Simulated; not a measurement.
# Sb on the N site in GaN: how the atoms around it move

Sb on the N site in GaN, a crystal with space group F4̄3m: neutral, in a supercell of 54 atoms. The atoms were relaxed with r²SCAN.

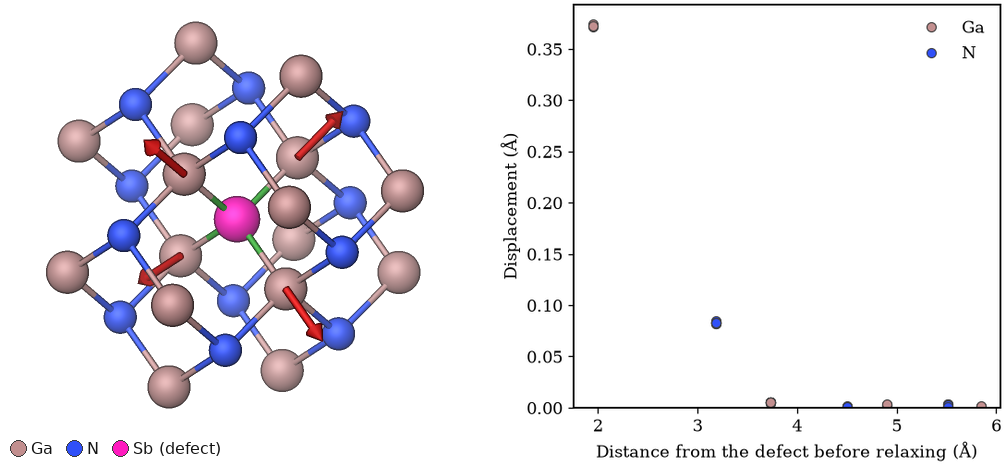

Left: the surroundings of the defect before relaxing, with arrows 4 times as long as the displacements. Right: how far each other atom moves.

The nearest neighbours of the Sb atom are four Ga. Their distance from it grows from 1.95 to 2.32 Å on average. The largest displacement of another atom is 0.37 Å; beyond 4.8 Å, half the shortest distance between a defect and its periodic image, no atom moves by more than 0.01 Å.

Run time: 5.7 min on 4 threads of Arm Neoverse V1, shared host (relaxation of atoms, r2SCAN, Ga27SbN26, 54 atoms, k-mesh 2×2×2, cutoff 500 eV).
